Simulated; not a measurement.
## Mg2As: single-point calculation

- system: Mg2As (P6/mmm, 3 atoms in the cell)
- method: DFT, PBE, plane waves, PAW, no spin polarisation

The structure was built on a prototype by a generator; it need not be a known phase. Figures and captions count atoms from 1; the log counts them from 0 in places.

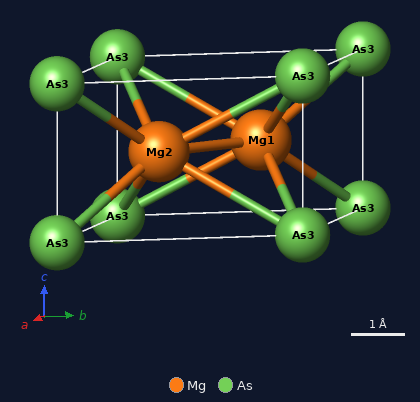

*The structure (ball-and-stick view of the cell of the calculation, seen slightly off an axis; atoms are numbered from 1 in the order of the input).*

### Input file
```yaml
crystal:
  lattice:
    - [4.8942506735, 0.0, 0.0]
    - [-2.4471253367, 4.2385454157, 0.0]
    - [0.0, 0.0, 3.0589457775]
  atoms:
    - { symbol: Mg, position: [0.3333333333, 0.6666666667, 0.5] }
    - { symbol: Mg, position: [0.6666666667, 0.3333333333, 0.5] }
    - { symbol: As, position: [0.0, 0.0, 0.0] }
basis:
  ecutwfc: 420
kpoints:
  mp_grid: { grid: [8, 8, 11] }
hamiltonian:
  xc: pbe
scf:
  occupations: { method: gaussian, width: 0.1 }
output:
  forces: true
  eigenvalues: true
  stress: true
```

Launched with:
```bash
dft run input.yaml --threads 1 --pin off --max-ram 2560MiB --backend cpu --events-out ev --progress --plain --runs-dir out
```

### Output
```
Engine: dft, aarch64-unknown-linux-gnu
Pseudopotentials: kind: paw
Pseudopotential: Mg, paw, valence charge 10, recommended cutoff 420 eV (normal), Mg.paw
Pseudopotential: As, paw, valence charge 15, recommended cutoff 420 eV (normal), As.paw
Functional definition: PBE
  parameter kappa = 0.804
  parameter beta = 0.06672455060314922
  exchange = pbe_x(kappa = kappa, mu = beta*pi^2/3)
  correlation = pbe_c(beta = beta)
Crystal: 3 atoms, lattice volume = 63.456 Å³
Basis set: ecut = 420 eV, 1229 PW (Γ), exchange–correlation on 72×72×48 points (8 copies of the dense FFT grid, shifted against one another)
Bands: 22, of which v1, the nominal top of the filled ones, is band 18 counted from 1 (17 counted from 0)
Symmetry: 24 space group operations
Space group: P6/mmm (ITA 191), of the structure as read, at distance tolerance 4.0e-5 Å
k-points: 60 of 704
Non-local potential: Mg, projectors of the file, l = 0: 3, l = 1: 2, l = 2: 1
Non-local potential: As, projectors of the file, l = 0: 2, l = 1: 2, l = 2: 3, l = 3: 1
PAW form: soft (Blöchl's): semilocal exchange-correlation on the pseudo side does not see the compensation charge
PAW one-centre angular grid: Mg, 110 points (default); XC on 64 Gauss nodes
PAW one-centre angular grid: As, 590 points (default); XC on 64 Gauss nodes
Initial density: superposition of atomic densities (neutral atoms: chi_scale 0, normalization atom), corrected by the library's trained network
Initial wavefunctions: pseudopotential atomic-orbital guess
Functional: x = pbe(κ = 0.804, μ = 0.2195149727645171), c = pbe(β = 0.06672455060314922)
SCF iter   1: F=—  HF=-8703.454978 eV  |F-HF|=—  |Δ(HF+E_count)|=         —  Δρ=4.71e-3  dr2=4.33e-2  ethr=1.77e-3  ⟨swp⟩=5.2  Hψ=5649  notcnv=0
preconditioner: auto → none  [metal: Δε(μ)=0.010 eV  Ē_g=7.664 eV  σ=0.100 eV  W_gap=0.05  n_scr=8 (ndim 8)  ℏωp=14.0 eV  f_vac=0.000  D(μ)=1.64/eV (n_scr^D=8)  sad-step TF]
SCF iter   2: F=—  HF=-8703.449367 eV  |F-HF|=—  |Δ(HF+E_count)|=   5.61e-3  Δρ=3.28e-3  dr2=2.28e-2  ethr=1.24e-4  ⟨swp⟩=1.0  Hψ=1800  notcnv=0
SCF iter   3: F=—  HF=-8703.444063 eV  |F-HF|=—  |Δ(HF+E_count)|=   5.30e-3  Δρ=6.55e-4  dr2=3.95e-4  ethr=6.51e-5  ⟨swp⟩=1.9  Hψ=1489  notcnv=0
SCF iter   4: F=—  HF=-8703.443828 eV  |F-HF|=—  |Δ(HF+E_count)|=   2.35e-4  Δρ=1.74e-4  dr2=9.54e-6  ethr=1.13e-6  ⟨swp⟩=3.0  Hψ=2188  notcnv=0
SCF iter   5: F=—  HF=-8703.443831 eV  |F-HF|=—  |Δ(HF+E_count)|=   3.12e-6  Δρ=6.11e-5  dr2=1.23e-6  ethr=2.72e-8  ⟨swp⟩=2.2  Hψ=2379  notcnv=0
SCF iter   6: F=—  HF=-8703.443831 eV  |F-HF|=—  |Δ(HF+E_count)|=   3.72e-7  Δρ=1.65e-5  dr2=1.07e-7  ethr=3.51e-9  ⟨swp⟩=2.0  Hψ=2356  notcnv=0
SCF iter   7: F=-8703.443831 eV  HF=-8703.443831 eV  |F-HF|=1.27e-8  |Δ(HF+E_count)|=   1.29e-7  Δρ=4.03e-6  dr2=1.21e-8  ethr=2.86e-10  ⟨swp⟩=6.3  Hψ=5451  notcnv=0
SCF 1 converged in 7 iterations: F = -8703.443831 eV  dr2 = 1.21e-8
  greatest PAW one-centre occupation: 1.000 electrons in one spin orbital (limit 2), on the Mg atom at site 1 (counted from 0), in its partial waves of l = 0
```

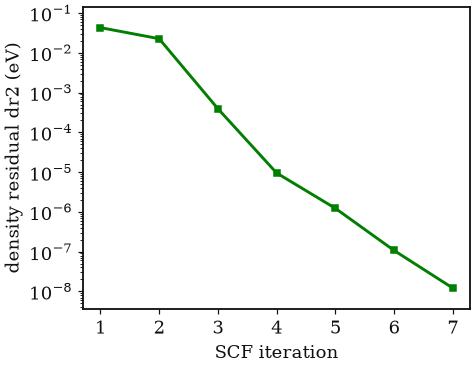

*Convergence of the self-consistent field: density residual dr2 against the SCF iteration.*

The residual falls at every step.

```
SCF converged after 7 iterations
Free energy (F): -8703.443831 eV
Harris-Foulkes:  -8703.443831 eV  (|F-HF|=1.27e-8)
Internal energy: -8703.433982 eV  (E = F + TS)
E sigma→0 (E₀):  -8703.438906 eV
Entropy (-TS):   -0.009849 eV (-3.283 meV/atom)
Fermi energy:    8.072142 eV
--- Per-component energies (eV) ---
  E_band       = -943.883678
  E_kinetic    = 251.948616
  E_local      = -4840.926978  (includes V_loc(G=0)·N_el)
  E_nonlocal   = -479.040639
  E_hartree    = 2050.469462
  E_xc         = -136.246135
  E_vxc        = -152.780718  (∫ρ·V_xc dr)
  E_paw        = -2419.765366  (= ΣΔE_a)
  E_vpaw       = 175.983083  (= ΣTr[D̂ρ^β])
  E_aug_tail   = 0.000002  (compensation charges beyond the density's cutoff)
  E_ewald      = -3129.872943
  E_smearing   = -0.009849  (= −TS)
  E_closure    = -0.000000  (closes the sum)
  Σ components = -8703.443831   (vs F -8703.443831, Δ=0.00e0)
--- Forces (eV/Å), atoms counted from 1 ---
  atom   1  Mg     0.00000000     0.00000000    -0.00000000
  atom   2  Mg    -0.00000000    -0.00000000     0.00000000
  atom   3  As     0.00000000     0.00000000     0.00000000
  max |Σ_I F_I| component: 2.78e-17 eV/Å
--- Stress (GPa, compression-positive) ---
       -0.158324      -0.000000      -0.000000
       -0.000000      -0.158324       0.000000
       -0.000000       0.000000       0.653073
  P = ⅓ Tr σ = 0.1121 GPa (1.121 kbar)
--- Band table (eV; the first three rows and the last of 60) ---
  k-point 0: bands = ["-68.4593", "-68.4515", "-35.2365", "-35.2365", "-35.1950", "-35.1950", "-35.1949", "-35.1867", "-27.7992", "-27.7795", "-27.7795", "-27.7702", "-27.7702", "-3.9624", "4.5376", "5.1122", "5.1122", "8.1563", "8.1563", "9.7064", "10.8511", "14.5595"]
  k-point 1: bands = ["-68.4592", "-68.4513", "-35.2363", "-35.2363", "-35.1970", "-35.1949", "-35.1949", "-35.1887", "-27.7971", "-27.7801", "-27.7801", "-27.7702", "-27.7702", "-3.8497", "4.6390", "5.2263", "5.2263", "8.2760", "8.2760", "9.6495", "9.8306", "15.3042"]
  k-point 2: bands = ["-68.4588", "-68.4510", "-35.2357", "-35.2357", "-35.2027", "-35.1944", "-35.1944", "-35.1941", "-27.7913", "-27.7818", "-27.7818", "-27.7700", "-27.7700", "-3.5186", "4.8848", "5.5615", "5.5615", "7.7501", "8.6354", "8.6354", "10.1944", "14.4911"]
  k-point 59: bands = ["-68.4542", "-68.4532", "-35.2382", "-35.2171", "-35.2170", "-35.2156", "-35.2098", "-35.1887", "-27.7873", "-27.7873", "-27.7725", "-27.7695", "-27.7694", "-1.5488", "3.5884", "4.9270", "5.5034", "7.2314", "7.9125", "10.7849", "12.0189", "12.2581"]
```

### Results in brief

| quantity | value |
| --- | --- |
| outcome | converged |
| space group (tolerance 0.01 Å) | P6/mmm (191) |
| electrons treated | 35 |
| free energy | −8703.4438 eV |
| Fermi energy | 8.072 eV |
| gap on the k-point mesh | none (metallic) |
| pressure | 0.11 GPa |
| largest force (length of the vector) | under 0.001 eV/Å |
| hardware | 1 thread of Arm Neoverse N1, 24 GiB of memory available, shared host |
| wall time | 7.2 s |
| peak memory | 0.35 GiB |

### Remarks

Settings chosen away from the usual ones: kpoints.mp_grid.grid set to [8, 8, 11] (from [12, 12, 16]). These settings are looser than, or depart from, a standard set-up, so the numbers are not reference values for this system.
